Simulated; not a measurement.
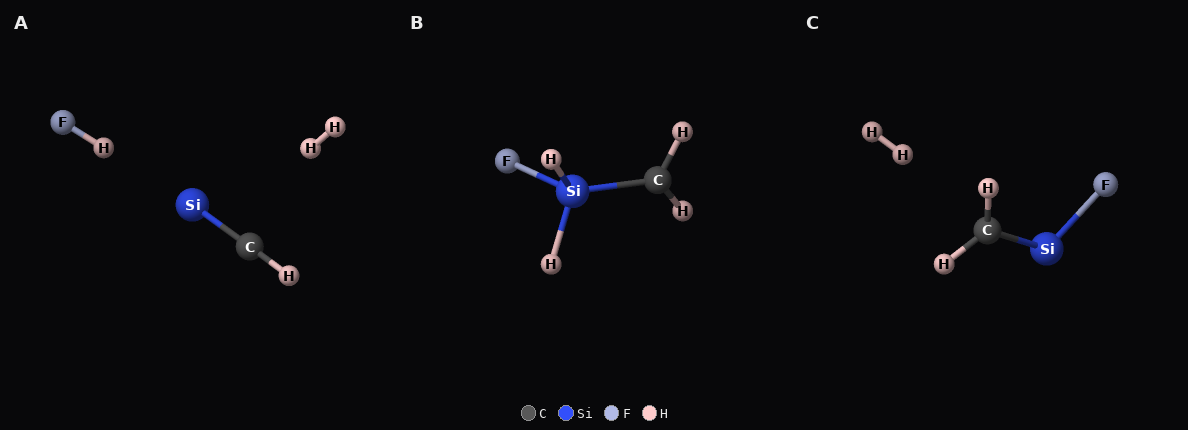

3 stationary structures of one formula. State: charge −1, singlet. Geometries: PBE-D4/def2-SVPD. Electronic energies: PBE-D4/def2-SVPD, without zero-point energy. No frequency run is at hand to confirm each as a minimum. Each is one conformer, not always the lowest.

Which is lowest in energy, and by how much?

B is lowest (Cs); C lies 23.6 kcal/mol above it (C1), A lies 73.6 kcal/mol above it (C1).

Time and hardware: 3 timed runs behind this (inputs of 7 atoms) took 15 s to 2.5 min of wall time each, on 2 threads of Arm Neoverse V1. The hosts were shared, and the program was a development build.
